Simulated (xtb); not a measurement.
**C₂H₆ClFSi (charge +1): property calculation**

System: C₂H₆ClFSi, charge +1, multiplicity 2.
Method: GFN2-xTB (xtb 6.7.1).

The geometry is that of the parent species in another charge or spin state. The geometry comes from this level: GFN2-xTB.

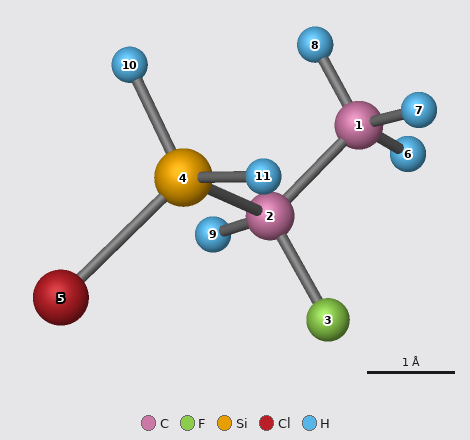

*The input geometry (ball-and-stick view, seen at a tilt; atoms are numbered from 1 in the order of the input).*

Bond lengths as drawn: Cl–Si 2.00 Å, C–C 1.52 Å, C–F 1.39 Å, C–H 1.09 to 1.10 Å, C–Si 1.93 Å and H–Si 1.46 Å.

## Input (coord)
```
$coord
     -1.573933991940      0.373976800063      2.254254294066  c
      0.181848344973      1.231402234590      0.149496233719  c
      2.390692520264      2.165304885380      1.241455577573  f
      1.113351043585     -1.417578052388     -2.169991406169  si
      3.148926230509      0.071847387258     -4.992845393874  cl
     -1.947438360472      1.923797886653      3.553724463665  h
     -0.719928961699     -1.168153101199      3.309363978490  h
     -3.349256096980     -0.270155246777      1.451196280145  h
     -0.648383930620      2.859873722486     -0.831933029105  h
     -1.219194603825     -2.503849320607     -3.171111615212  h
      2.623336703467     -3.266486092722     -0.793609383298  h
$end
```

## File .CHRG
```
1
```

## File .UHF
```
1
```

## File detailed.inp
```
$scc
   broydamp=0.05
$end
```

Run on 1 thread of Arm Neoverse V1, 24 GiB of memory available, shared host.

Launch command:
```bash
xtb coord --iterations 100 --input detailed.inp --gfn 2 -v --vfukui > run.log
```

## Log
```
* xtb version 6.7.1
$$$$$$$$$$$$$$$$$$$$$$$$$$$$$$$$$$$$$$$$$$$$$$$$$$$$$$$$$$$$$$$$$$$$$$$$
 CONSTRAINTS & SCANS: DEBUG SECTION
$$$$$$$$$$$$$$$$$$$$$$$$$$$$$$$$$$$$$$$$$$$$$$$$$$$$$$$$$$$$$$$$$$$$$$$$
   ID    Z sym.   atoms
    1    6 c      1, 2
    2    9 f      3
    3   14 si     4
    4   17 cl     5
    5    1 h      6-11
$$$$$$$$$$$$$$$$$$$$$$$$$$$$$$$$$$$$$$$$$$$$$$$$$$$$$$$$$$$$$$$$$$$$$$$$

           -------------------------------------------------
          |                Calculation Setup                |
           -------------------------------------------------

          program call               : xtb coord --iterations 100 --input detailed.inp --gfn 2 -v --vfukui
          coordinate file            : coord
          xtbhome directory          : .
          path for xtb               : [file]
          xcontrol input file        : detailed.inp
          omp threads                :                     1

           -------------------------------------------------
          |                 G F N 2 - x T B                 |
           -------------------------------------------------

      * Hamiltonian:
        H0-scaling (s, p, d)           1.850000    2.230000    2.230000
        zeta-weighting                 0.500000
      * Dispersion:
        s8                             2.700000
        a1                             0.520000
        a2                             5.000000
        s9                             5.000000
      * Repulsion:
        kExp                           1.500000    1.000000
        rExp                           1.000000
      * Coulomb:
        alpha                          2.000000
        third order                    shell-resolved
        anisotropic                    true
        a3                             3.000000
        a5                             4.000000
        cn-shift                       1.200000
        cn-exp                         4.000000
        max-rad                        5.000000

          ...................................................
          :                      SETUP                      :
          :.................................................:
          :  # basis functions                  38          :
          :  # atomic orbitals                  36          :
          :  # shells                           18          :
          :  # electrons                        31          :
          :  max. iterations                   100          :
          :  Hamiltonian                  GFN2-xTB          :
          :  restarted?                      false          :
          :  GBSA solvation                  false          :
          :  PC potential                    false          :
          :  electronic temp.          300.0000000     K    :
          :  accuracy                    1.0000000          :
          :  -> integral cutoff          0.2500000E+02      :
          :  -> integral neglect         0.1000000E-07      :
          :  -> SCF convergence          0.1000000E-05 Eh   :
          :  -> wf. convergence          0.1000000E-03 e    :
          :  Broyden damping             0.0500000          :
          :  net charge                          1          :
          :  unpaired electrons                  1          :
          ...................................................

 iter      E             dE          RMSdq      gap      omega  full diag
   1    -17.9248200 -0.179248E+02  0.625E+00    6.46       0.0  T
   2    -17.9457056 -0.208856E-01  0.587E+00    6.37       1.0  T
   3    -17.9595724 -0.138668E-01  0.353E+00    5.12       1.0  T
   4    -18.0033892 -0.438169E-01  0.312E+00    5.54       1.0  T
   5    -17.9475258  0.558634E-01  0.262E+00    4.88       1.0  T
   6    -17.9977160 -0.501902E-01  0.163E+00    5.37       1.0  T
   7    -18.0031193 -0.540330E-02  0.115E+00    5.57       1.0  T
   8    -18.0066190 -0.349968E-02  0.720E-01    5.69       1.0  T
   9    -18.0072681 -0.649140E-03  0.362E-01    5.66       1.0  T
  10    -18.0074567 -0.188518E-03  0.306E-01    5.60       1.0  T
  11    -18.0073706  0.860505E-04  0.227E-01    5.50       1.0  T
  12    -18.0075895 -0.218878E-03  0.169E-01    5.54       1.0  T
  13    -18.0076339 -0.443750E-04  0.118E-01    5.56       1.0  T
  14    -18.0076932 -0.593192E-04  0.900E-02    5.58       1.0  T
  15    -18.0076958 -0.262489E-05  0.790E-02    5.58       1.0  T
  16    -18.0076230  0.728154E-04  0.130E-01    5.55       1.0  T
  17    -18.0076617 -0.387392E-04  0.103E-01    5.56       1.0  T
  18    -18.0077155 -0.537262E-04  0.575E-02    5.56       1.0  T
  19    -18.0077305 -0.149963E-04  0.238E-02    5.57       1.3  T
  20    -18.0077320 -0.158763E-05  0.154E-02    5.57       2.0  T
  21    -18.0077324 -0.365626E-06  0.860E-03    5.57       3.5  T
  22    -18.0077325 -0.915740E-07  0.749E-03    5.57       4.0  T
  23    -18.0077326 -0.138649E-06  0.505E-03    5.57       6.0  T
  24    -18.0077327 -0.585994E-07  0.392E-03    5.57       7.7  T
  25    -18.0077328 -0.718499E-07  0.141E-03    5.57      21.4  T
  26    -18.0077328 -0.101152E-07  0.717E-04    5.57      42.1  T
  27    -18.0077328  0.819597E-09  0.772E-04    5.57      39.1  T

   *** convergence criteria satisfied after 27 iterations ***

         #    Occupation            Energy/Eh            Energy/eV
      -------------------------------------------------------------
         1        2.0000           -1.2467632             -33.9262
       ...           ...                  ...                  ...
        10        2.0000           -0.6674238             -18.1615
        11        2.0000           -0.6632330             -18.0475
        12        2.0000           -0.6591848             -17.9373
        13        2.0000           -0.6553219             -17.8322
        14        2.0000           -0.6439806             -17.5236
        15        1.9969           -0.6260295             -17.0351
        16        1.0031           -0.6150691             -16.7369 (HOMO)
        17                         -0.4104731             -11.1695 (LUMO)
        18                         -0.3936906             -10.7129
        19                         -0.3789443             -10.3116
        20                         -0.2886566              -7.8547
        21                         -0.2729002              -7.4260
       ...                                ...                  ...
        36                          0.5720317              15.5658
      -------------------------------------------------------------
                  HL-Gap            0.2045961 Eh            5.5673 eV
             Fermi-level           -0.5666602 Eh          -15.4196 eV

 SCC (total)                   0 d,  0 h,  0 min,  0.010 sec
 SCC setup                      ...        0 min,  0.000 sec (  0.728%)
 Dispersion                     ...        0 min,  0.000 sec (  0.403%)
 classical contributions        ...        0 min,  0.000 sec (  0.080%)
 integral evaluation            ...        0 min,  0.001 sec (  8.713%)
 iterations                     ...        0 min,  0.007 sec ( 73.160%)
 molecular gradient             ...        0 min,  0.002 sec ( 16.028%)
 printout                       ...        0 min,  0.000 sec (  0.761%)

         :::::::::::::::::::::::::::::::::::::::::::::::::::::
         ::                     SUMMARY                     ::
         :::::::::::::::::::::::::::::::::::::::::::::::::::::
         :: total energy             -17.882486876131 Eh    ::
         :: gradient norm              0.087499329960 Eh/a0 ::
         :: HOMO-LUMO gap              5.567342264749 eV    ::
         ::.................................................::
         :: HOMO orbital eigv.       -16.736882845652 eV    ::
         :: LUMO orbital eigv.       -11.169540580902 eV    ::
         ::.................................................::
         :: SCC energy               -18.007726278773 Eh    ::
         :: -> isotropic ES            0.122448648413 Eh    ::
         :: -> anisotropic ES         -0.010028699300 Eh    ::
         :: -> anisotropic XC         -0.004700515474 Eh    ::
         :: -> dispersion             -0.005515853820 Eh    ::
         :: repulsion energy           0.125239402642 Eh    ::
         :: add. restraining           0.000000000000 Eh    ::
         :: total charge               1.000000000020 e     ::
         ::.................................................::
         :: atomisation energy         1.750646777091 Eh    ::
         :::::::::::::::::::::::::::::::::::::::::::::::::::::

Fukui index Calculation

Run single point for reduced species

 iter      E             dE          RMSdq      gap      omega  full diag
   1    -18.4957235 -0.184957E+02  0.197E+00    5.57       0.0  T
   2    -18.5012019 -0.547847E-02  0.194E+00    5.55       1.0  T
   3    -18.5076195 -0.641755E-02  0.192E+00    5.51       1.0  T
   4    -18.5179015 -0.102820E-01  0.774E-01    5.34       1.0  T
   5    -18.5174526  0.448846E-03  0.644E-01    5.34       1.0  T
   6    -18.5189133 -0.146070E-02  0.356E-01    5.44       1.0  T
   7    -18.5190653 -0.151940E-03  0.335E-01    5.44       1.0  T
   8    -18.5194047 -0.339409E-03  0.208E-01    5.46       1.0  T
   9    -18.5194916 -0.868741E-04  0.184E-01    5.45       1.0  T
  10    -18.5196245 -0.132963E-03  0.174E-01    5.43       1.0  T
  11    -18.5196513 -0.267795E-04  0.825E-02    5.45       1.0  T
  12    -18.5196419  0.940192E-05  0.683E-02    5.46       1.0  T
  13    -18.5196819 -0.400313E-04  0.387E-02    5.44       1.0  T
  14    -18.5196821 -0.130523E-06  0.356E-02    5.44       1.0  T
  15    -18.5196837 -0.160632E-05  0.119E-02    5.45       2.5  T
  16    -18.5196837 -0.293720E-07  0.108E-02    5.45       2.8  T
  17    -18.5196839 -0.172498E-06  0.338E-03    5.45       8.9  T
  18    -18.5196839 -0.327072E-07  0.172E-03    5.44      17.5  T
  19    -18.5196839 -0.156787E-07  0.733E-04    5.44      41.1  T
  20    -18.5196839 -0.579860E-09  0.181E-04    5.44     166.7  T
     SCC iter.                  ...        0 min,  0.005 sec
     gradient                   ...        0 min,  0.002 sec

Run single point for oxidized species

 iter      E             dE          RMSdq      gap      omega  full diag
   1    -17.2643211 -0.172643E+02  0.197E+00    0.30       0.0  T
   2    -17.2743972 -0.100760E-01  0.188E+00    0.23       1.0  T
   3    -17.2809869 -0.658973E-02  0.175E+00    0.17       1.0  T
   4    -17.2810669 -0.799902E-04  0.140E+00    0.19       1.0  T
   5    -17.2871466 -0.607976E-02  0.112E+00    0.12       1.0  T
   6    -17.2890887 -0.194202E-02  0.102E+00    0.11       1.0  T
   7    -17.2899519 -0.863249E-03  0.775E-01    0.11       1.0  T
   8    -17.2851996  0.475233E-02  0.861E-01    0.18       1.0  T
   9    -17.2900693 -0.486976E-02  0.411E-01    0.12       1.0  T
  10    -17.2896250  0.444362E-03  0.428E-01    0.12       1.0  T
  11    -17.2904640 -0.838985E-03  0.270E-01    0.11       1.0  T
  12    -17.2907201 -0.256103E-03  0.182E-01    0.11       1.0  T
  13    -17.2906536  0.664829E-04  0.270E-01    0.09       1.0  T
  14    -17.2908871 -0.233566E-03  0.126E-01    0.10       1.0  T
  15    -17.2908832  0.397611E-05  0.113E-01    0.11       1.0  T
  16    -17.2909353 -0.521313E-04  0.101E-01    0.10       1.0  T
  17    -17.2909023  0.330296E-04  0.125E-01    0.11       1.0  T
  18    -17.2909380 -0.357516E-04  0.896E-02    0.10       1.0  T
  19    -17.2909451 -0.709628E-05  0.697E-02    0.10       1.0  T
  20    -17.2909605 -0.153547E-04  0.533E-02    0.10       1.0  T
  21    -17.2909666 -0.609263E-05  0.371E-02    0.10       1.0  T
  22    -17.2909676 -0.102399E-05  0.212E-02    0.10       1.4  T
  23    -17.2909674  0.167046E-06  0.211E-02    0.10       1.4  T
  24    -17.2909691 -0.162843E-05  0.419E-03    0.10       7.2  T
  25    -17.2909691 -0.600144E-07  0.248E-03    0.10      12.2  T
  26    -17.2909691 -0.222799E-07  0.625E-04    0.10      48.2  T
  27    -17.2909691  0.148734E-08  0.810E-04    0.10      37.2  T
     SCC iter.                  ...        0 min,  0.007 sec
     gradient                   ...        0 min,  0.002 sec

Fukui functions:
     #        f(+)     f(-)     f(0)
     1c      -0.027   -0.010   -0.018
     2c       0.046    0.024    0.035
     3f       0.129    0.094    0.111
     4si      0.037    0.038    0.038
     5cl      0.241    0.239    0.240
     6h       0.114    0.126    0.120
     7h       0.082    0.093    0.088
     8h       0.070    0.070    0.070
     9h       0.101    0.092    0.097
    10h       0.107    0.120    0.114
    11h       0.099    0.113    0.106

           -------------------------------------------------
          |                Property Printout                |
           -------------------------------------------------

    * Orbital Energies and Occupations

         #    Occupation            Energy/Eh            Energy/eV
      -------------------------------------------------------------
         1        2.0000           -1.2467632             -33.9262
       ...           ...                  ...                  ...
         4        2.0000           -0.8331993             -22.6725
         5        2.0000           -0.7868643             -21.4117
         6        2.0000           -0.7552966             -20.5527
         7        2.0000           -0.7257752             -19.7493
         8        2.0000           -0.7228342             -19.6693
         9        2.0000           -0.6819826             -18.5577
        10        2.0000           -0.6674238             -18.1615
        11        2.0000           -0.6632330             -18.0475
        12        2.0000           -0.6591848             -17.9373
        13        2.0000           -0.6553219             -17.8322
        14        2.0000           -0.6439806             -17.5236
        15        1.9969           -0.6260295             -17.0351
        16        1.0031           -0.6150691             -16.7369 (HOMO)
        17                         -0.4104731             -11.1695 (LUMO)
        18                         -0.3936906             -10.7129
        19                         -0.3789443             -10.3116
        20                         -0.2886566              -7.8547
        21                         -0.2729002              -7.4260
        22                         -0.2093470              -5.6966
        23                         -0.1828610              -4.9759
        24                         -0.1824453              -4.9646
        25                         -0.1740914              -4.7373
        26                         -0.1718222              -4.6755
        27                         -0.1672414              -4.5509
       ...                                ...                  ...
        36                          0.5720317              15.5658
      -------------------------------------------------------------
                  HL-Gap            0.2045961 Eh            5.5673 eV
             Fermi-level           -0.5666602 Eh          -15.4196 eV

     #   Z          covCN         q      C6AA      α(0)
     1   6          3.762    -0.143    23.304     6.881
     2   6          3.551     0.085    20.087     6.551
     3   9          0.793    -0.149    10.723     3.868
     4  14          3.533     0.528    98.770    19.168
     5  17          0.805     0.041    97.866    15.133
     6   1          0.925     0.170     1.262     1.757
     7   1          0.925     0.127     1.556     1.951
     8   1          0.925     0.107     1.721     2.052
     9   1          0.924     0.133     1.516     1.925
    10   1          0.919     0.046     2.372     2.409
    11   1          0.920     0.054     2.269     2.356

 Mol. C6AA /au·bohr⁶  :       1598.835378
 Mol. C8AA /au·bohr⁸  :      56057.959165
 Mol. α(0) /au        :         64.051213

Wiberg/Mayer (AO) data.
largest (>0.10) Wiberg bond orders for each atom

 ---------------------------------------------------------------------------
     #   Z sym  total        # sym  WBO       # sym  WBO       # sym  WBO
 ---------------------------------------------------------------------------
     1   6      3.965 --     2      1.084     8      0.973     7      0.944
                             6      0.870
     2   6      3.793 --     1      1.084     3      1.029     9      0.936
                             4      0.571
     3   9      1.203 --     2      1.029
     4  14      3.688 --     5      1.345    11      0.857    10      0.851
                             2      0.571
     5  17      1.603 --     4      1.345
     6   1      0.948 --     1      0.870
     7   1      0.983 --     1      0.944
     8   1      0.989 --     1      0.973
     9   1      0.981 --     2      0.936
    10   1      0.995 --     4      0.851
    11   1      0.995 --     4      0.857
 ---------------------------------------------------------------------------

Topologies differ in total number of bonds
Writing topology from bond orders to xtbtopo.mol

molecular dipole:
                 x           y           z       tot (Debye)
 q only:       -0.180      -0.780      -0.963
   full:        0.053      -0.413      -1.221       3.278
molecular quadrupole (traceless):
                xx          xy          yy          xz          yz          zz
 q only:       -2.806      -3.746      -1.357      -5.582       2.887       4.163
  q+dip:       -2.741      -4.182      -3.136      -8.012       0.822       5.877
   full:       -3.397      -4.325      -2.754      -8.740       2.360       6.151

           -------------------------------------------------
          | TOTAL ENERGY              -17.882486876131 Eh   |
          | GRADIENT NORM               0.087499329960 Eh/α |
          | HOMO-LUMO GAP               5.567342264749 eV   |
           -------------------------------------------------

------------------------------------------------------------------------
 unit  open   action     filename
   10 false : read       detailed.inp
   10 false : read       .CHRG
   10 false : read       .UHF
   10 false : read       coord
   10 false : read       detailed.inp
   10 false : read       [file]
   10 false : written    charges
   10 false : written    wbo
   10 false : written    xtbtopo.mol
   10 false : written    xtbrestart

------------------------------------------------------------------------
------------------------------------------------------------------------
 total:
 *  cpu-time:     0 d,  0 h,  0 min,  0.035 sec
 * ratio c/w:     0.999 speedup
 SCF:
 *  cpu-time:     0 d,  0 h,  0 min,  0.010 sec
 * ratio c/w:     1.000 speedup
```

## Standard error
```
normal termination of xtb
```

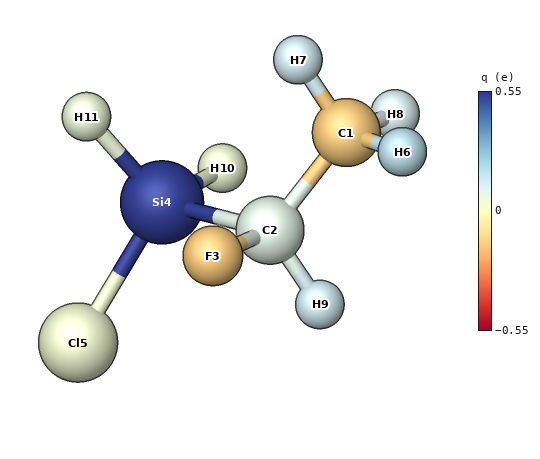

*Mulliken charges, as the colour of each atom (ball-and-stick view, seen at a tilt; atoms are numbered from 1 in the order of the input).*

By element: C −0.14 to +0.09, F −0.15, Si +0.53, Cl +0.04 and H +0.05 to +0.17 e.

## Summary

```tsv
quantity	value
outcome	converged
electrons treated	31
total energy	−17.882487 hartree
dispersion energy	−0.005516 hartree
basis functions	38
peak memory	0.078 GiB
```

## Remarks

Settings chosen away from the usual ones: method = gfn2-xtb; task = vfukui; x = {"broyden_damping": 0.05, "max_iter": 100}; partner = cation.
